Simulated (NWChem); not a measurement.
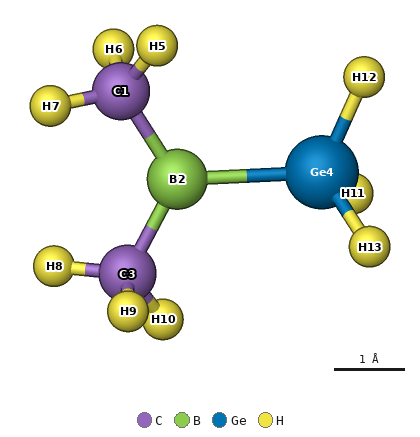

*The input geometry (ball-and-stick view, seen at a tilt; atoms are numbered from 1 in the order of the input). Sticks mark near contacts.*

Bond lengths as drawn: B–C 1.56 Å, B–Ge 2.08 Å, C–H 1.09 to 1.10 Å and Ge–H 1.54 Å.

# C$_{2}$H$_{9}$BGe: energy and gradient calculation

C$_{2}$H$_{9}$BGe, computed with B3LYP/6-31G*, RKS (NWChem 7.3.0).

The geometry comes from this level: PBE0-D4/def2-TZVP.

The input:
```python
from ase import Atoms
from ase.calculators.nwchem import NWChem

molecule = Atoms(['C', 'B', 'C', 'Ge', 'H', 'H', 'H', 'H', 'H', 'H', 'H', 'H', 'H'], positions=[
    [-0.180900, 1.601600, -0.483700],
    [0.114100, 0.171700, 0.059900],
    [1.273500, -0.087300, 1.069500],
    [-1.045500, -1.439200, -0.561700],
    [-0.538700, 1.635100, -1.515300],
    [-1.023200, 1.970100, 0.125200],
    [0.636500, 2.315700, -0.348800],
    [1.561600, 0.795000, 1.648700],
    [2.143200, -0.334300, 0.438300],
    [1.138900, -0.940500, 1.737400],
    [-1.773900, -2.093200, 0.632700],
    [-2.120200, -1.081800, -1.608800],
    [-0.164900, -2.547800, -1.178500],
])

calc = NWChem(
    label='c2h9bge',
    theory='dft',
    memory='2200 mb',
    basis='6-31G*',
    basispar='spherical bse',
    dft={'xc': 'b3lyp', 'mult': '1', 'grid': 'fine', 'convergence': 'energy 1e-08', 'iterations': '100', 'mulliken': None},
)
molecule.calc = calc

forces = molecule.get_forces()
e = molecule.get_potential_energy()
print(f"E = {e:.6f} eV")
print("forces (eV/A):")
for s, f in zip(molecule.symbols, forces):
    print(f"{s:2s} {f[0]:10.5f} {f[1]:10.5f} {f[2]:10.5f}")
print("dipole (e A):", molecule.get_dipole_moment().round(4))
```

File c2h9bge.nwi:
```
title "c2h9bge"

permanent_dir c2h9bge

scratch_dir c2h9bge

start c2h9bge

geometry units angstrom nocenter noautosym noautoz
  C  -1.8090000000000001e-01 1.6015999999999999e+00 -4.8370000000000002e-01
  B  1.1409999999999999e-01 1.7169999999999999e-01 5.9900000000000002e-02
  C  1.2735000000000001e+00 -8.7300000000000003e-02 1.0694999999999999e+00
  Ge -1.0455000000000001e+00 -1.4392000000000000e+00 -5.6169999999999998e-01
  H  -5.3869999999999996e-01 1.6351000000000000e+00 -1.5153000000000001e+00
  H  -1.0232000000000001e+00 1.9701000000000000e+00 1.2520000000000001e-01
  H  6.3649999999999995e-01 2.3157000000000001e+00 -3.4880000000000000e-01
  H  1.5616000000000001e+00 7.9500000000000004e-01 1.6487000000000001e+00
  H  2.1432000000000002e+00 -3.3429999999999999e-01 4.3830000000000002e-01
  H  1.1389000000000000e+00 -9.4050000000000000e-01 1.7374000000000001e+00
  H  -1.7739000000000000e+00 -2.0931999999999999e+00 6.3270000000000004e-01
  H  -2.1202000000000001e+00 -1.0818000000000001e+00 -1.6088000000000000e+00
  H  -1.6489999999999999e-01 -2.5478000000000001e+00 -1.1785000000000001e+00
end

memory 2200 mb

basis spherical bse noprint
   * library 6-31G*
end

dft
  xc b3lyp
  mult 1
  grid fine
  convergence energy 1e-08
  iterations 100
  mulliken
end

task dft gradient
```

Run as:
```bash
export ASE_NWCHEM_COMMAND="nwchem PREFIX.nwi > PREFIX.nwo"
python run.py
```

Output:
```
E = -59408.879791 eV
forces (eV/A):
C    -0.05096    0.09158   -0.02386
B    -0.06999   -0.09714   -0.03440
C     0.09061   -0.03291    0.03677
Ge    0.02391    0.06783    0.01306
H    -0.01985    0.03522   -0.11961
H    -0.07744    0.06628    0.05024
H     0.08120    0.09996   -0.00879
H     0.04319    0.08428    0.09102
H     0.10536   -0.02283   -0.03538
H     0.00381   -0.07955    0.09842
H    -0.08320   -0.08850    0.10202
H    -0.11087    0.00632   -0.10418
H     0.06423   -0.13056   -0.06541
dipole (e A): [0.1922 0.2708 0.0996]
```

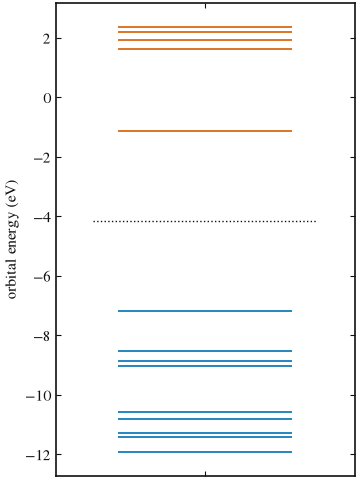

*Orbital energies near the frontier; the dotted line parts filled from empty levels, and levels within 0.02 eV of each other stand side by side.*

Highest filled −7.17 eV, lowest empty −1.13 eV, 6.04 eV apart.

Key numbers:

```csv
quantity,value
outcome,converged
total energy,−2183.236081 hartree
basis functions,92
largest force,0.160 eV/Å
HOMO,−7.17 eV
LUMO,−1.13 eV
dipole moment,1.67 D
hardware,"1 thread of Intel Xeon @ 2.90GHz (Ice Lake), 16 GiB of memory available, shared host"
wall time,37 s
peak memory,0.13 GiB
```
